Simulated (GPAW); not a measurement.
**Run report: SbCl2, property calculation**

The run: property calculation of SbCl2, multiplicity 2, SMILES [Cl][Sb][Cl]. Method and program: HSE06/plane waves, UKS, dispersion D4, scalar-relativistic datasets (GPAW 26.7.0).

The geometry comes from this level: PBE0-D4/def2-TZVP.

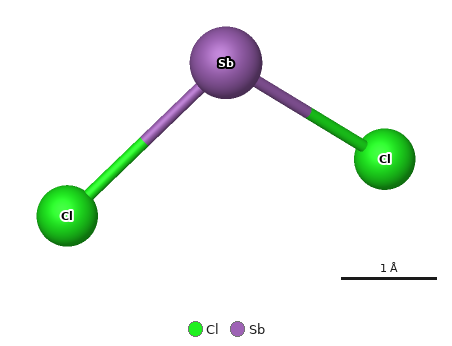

*The structure (ball-and-stick view, seen at a tilt). Sticks mark near contacts.*

Bond lengths as drawn: Cl–Sb 2.34 Å.

### Results in brief

| quantity | value |
| --- | --- |
| outcome | converged |
| energy relative to the program's reference atoms | −36.8294 eV |
| dispersion energy | −0.003211 hartree |
| largest force | 0.015 eV/Å |
| dipole moment | 2.48 D |
| hardware | 1 thread of Intel Xeon @ 3.00GHz (Skylake/Cascade Lake), 12 GiB of memory available, shared host |
| wall time | 9.9 min |
| peak memory | 1.2 GiB |

### Input (run_sp.py)
```python
import numpy as np
from ase.calculators.mixing import SumCalculator
from ase.io import read
from ase.units import Debye
from dftd4.ase import DFTD4
from gpaw import GPAW, PW

# Set up the molecule
atoms = read('run.xyz')
atoms.set_cell([13.0, 13.0, 13.0])
atoms.center()
atoms.set_initial_magnetic_moments([0.333333, 0.333333, 0.333333])

# GPAW settings
dft = GPAW(mode=PW(520),
           occupations={'name': 'fermi-dirac', 'width': 0.0, 'fixmagmom': True},
           symmetry='off',
           xc='HSE06',
           maxiter=80,
           txt='run.txt')
atoms.calc = SumCalculator([DFTD4(method='HSE06'), dft])

energy = atoms.get_potential_energy()
print(f'Energy                  {energy:.5f} eV')
forces = atoms.get_forces()
print('Forces (eV/Ang)')
for symbol, f in zip(atoms.symbols, forces):
    print(f'{symbol:2} {f[0]:9.4f} {f[1]:9.4f} {f[2]:9.4f}')
dipole = dft.get_dipole_moment(atoms) / Debye
print(f'Dipole                  {np.linalg.norm(dipole):.3f} D')
print('Moments:', dft.get_magnetic_moments(atoms).round(3))
```

### File run.xyz
```
3

Cl     1.049100     1.312300     0.708100
Sb    -0.817500     0.443300    -0.396700
Cl    -0.242500    -1.820400    -0.324700
```

Launched with:
```bash
python run_sp.py
```

### Log
```
Energy                  -36.82940 eV
Forces (eV/Ang)
Cl    0.0054   -0.0094    0.0018
Sb   -0.0120    0.0070   -0.0056
Cl    0.0091    0.0010    0.0050
Dipole                  2.479 D
Moments: [0.03 0.33 0.03]
```
